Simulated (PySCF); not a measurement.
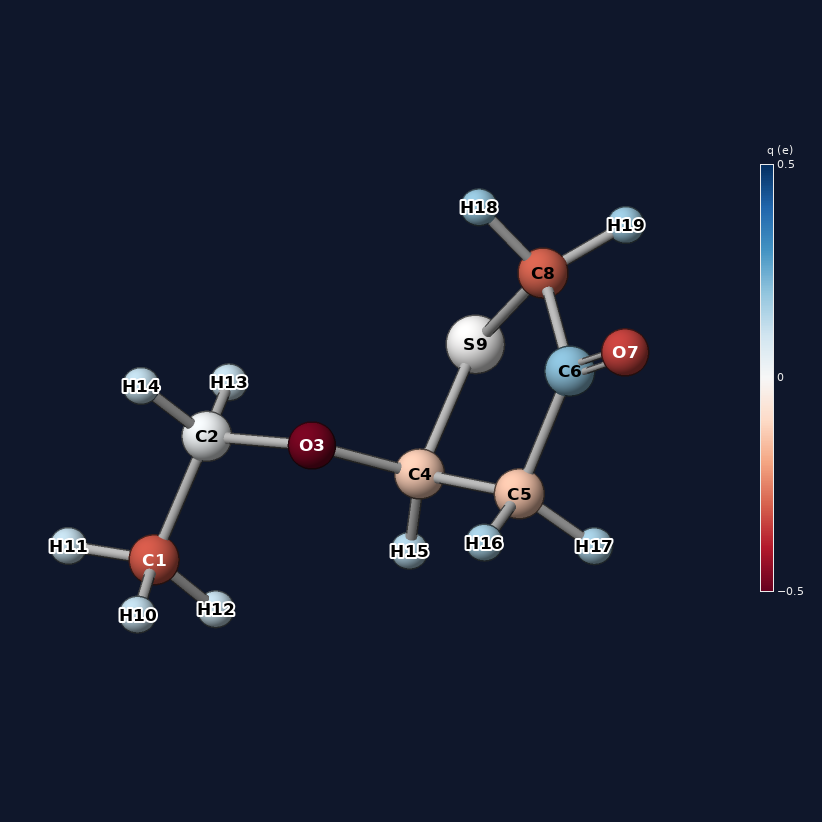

Atoms are coloured by their Mulliken charges. The geometry was computed by an optimisation with GFN2-xTB. No frequency run is at hand to confirm it as a minimum. Level of theory: PBE0/pcSseg-1, gas phase (PySCF 2.14.0).

Give the Mulliken charges atom by atom.

```json
{"atom": "C1", "value (e)": "−0.31"}
{"atom": "C2", "value (e)": "0.02"}
{"atom": "O3", "value (e)": "−0.48"}
{"atom": "C4", "value (e)": "−0.12"}
{"atom": "C5", "value (e)": "−0.13"}
{"atom": "C6", "value (e)": "0.21"}
{"atom": "O7", "value (e)": "−0.34"}
{"atom": "C8", "value (e)": "−0.29"}
{"atom": "S9", "value (e)": "0.00"}
{"atom": "H10", "value (e)": "0.12"}
{"atom": "H11", "value (e)": "0.12"}
{"atom": "H12", "value (e)": "0.11"}
{"atom": "H13", "value (e)": "0.12"}
{"atom": "H14", "value (e)": "0.12"}
{"atom": "H15", "value (e)": "0.15"}
{"atom": "H16", "value (e)": "0.16"}
{"atom": "H17", "value (e)": "0.17"}
{"atom": "H18", "value (e)": "0.19"}
{"atom": "H19", "value (e)": "0.18"}
```

Mulliken values depend strongly on the basis set and can even reverse the polarity of a bond.

Run time: the PBE0/pcSseg-1 NMR shielding run behind this (19 atoms in its input) took 39 s of wall time on one thread (processor not recorded).
